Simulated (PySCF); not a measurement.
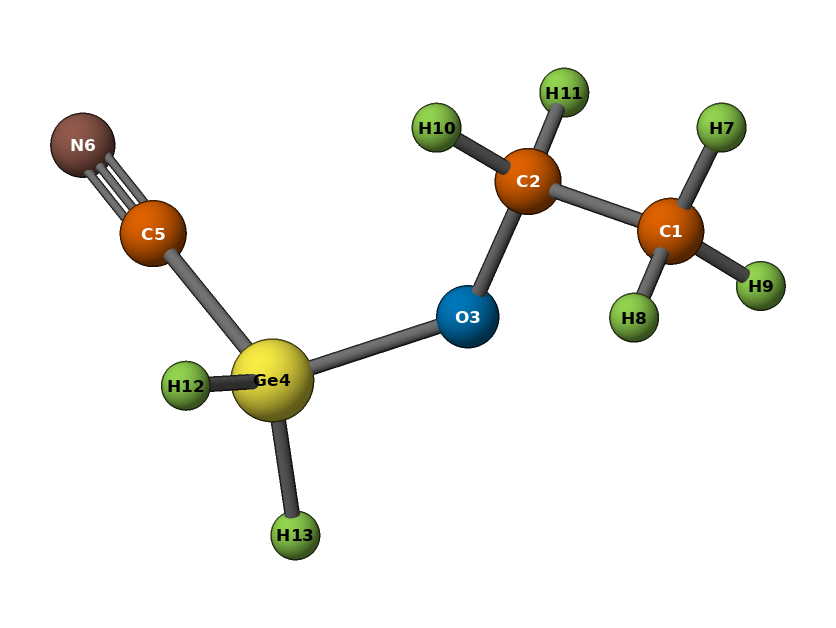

The questions are on Mulliken charges. The geometry was computed by an optimisation with GFN2-xTB. No frequency run is at hand to confirm it as a minimum. Properties computed with PBE0/pcSseg-1, gas phase (PySCF 2.14.0).

Give the Mulliken charges atom by atom.

```tsv
atom	value (e)
C1	−0.28
C2	0.04
O3	−0.72
Ge4	0.81
C5	−0.21
N6	−0.22
H7	0.11
H8	0.11
H9	0.12
H10	0.10
H11	0.12
H12	0.00
H13	0.02
```

Mulliken values depend strongly on the basis set and can even reverse the polarity of a bond. The geometry is semi-empirical. Around Ge such bond lengths and angles can be off by a tenth of an ångström or more and by several degrees, and values that hang on the shape move with them.

Timing: the PBE0/pcSseg-1 NMR shielding run behind this (13 atoms in its input) needed 22 s of wall time on one thread (processor not recorded).
